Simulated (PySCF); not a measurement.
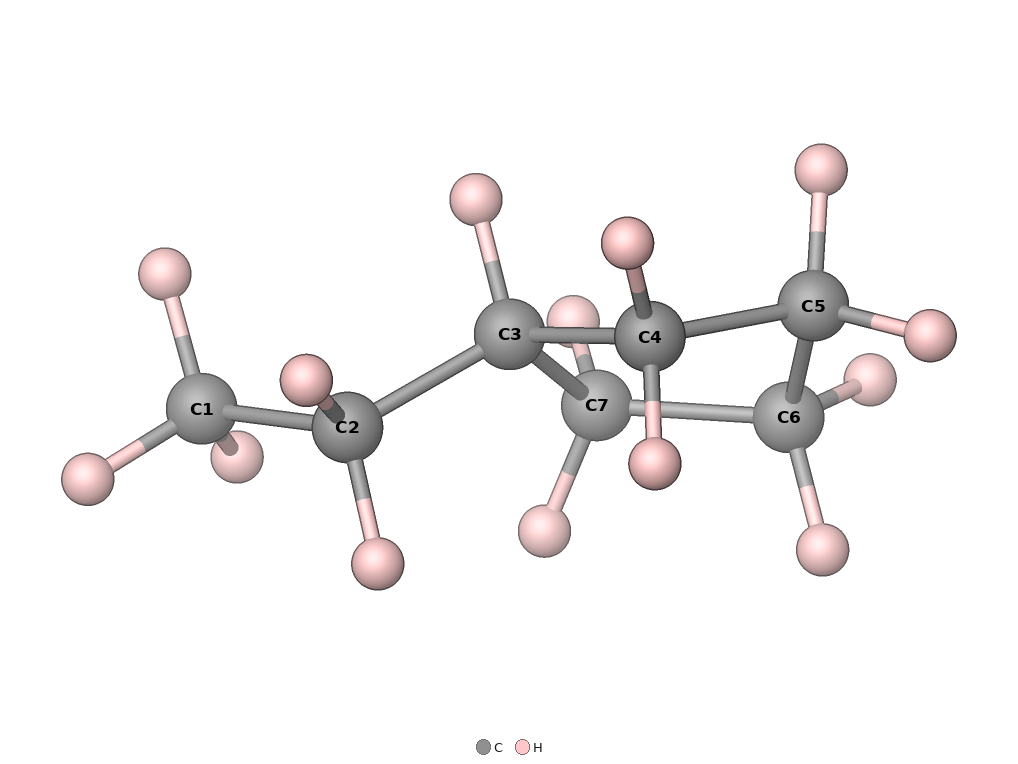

Atoms fade into the background with distance from the viewer. The computed structure is the end point of a PBE0-D3(BJ)/def2-SVP optimisation. No frequency run is at hand to confirm it as a minimum.

How is the 5-membered ring C3–C4–C5–C6–C7 puckered?

Answer. It is between envelope and twist. The Cremer–Pople amplitude Q is 0.41 Å.

Give the torsion angles round the ring, beginning with the bond from its second to its third atom.

Answer. −42°, 36°, −17°, −9°, 32°.

Timing: the PBE0-D3(BJ)/def2-SVP geometry optimisation behind this (21 atoms in its input) took 51 s of wall time on one thread (processor not recorded).
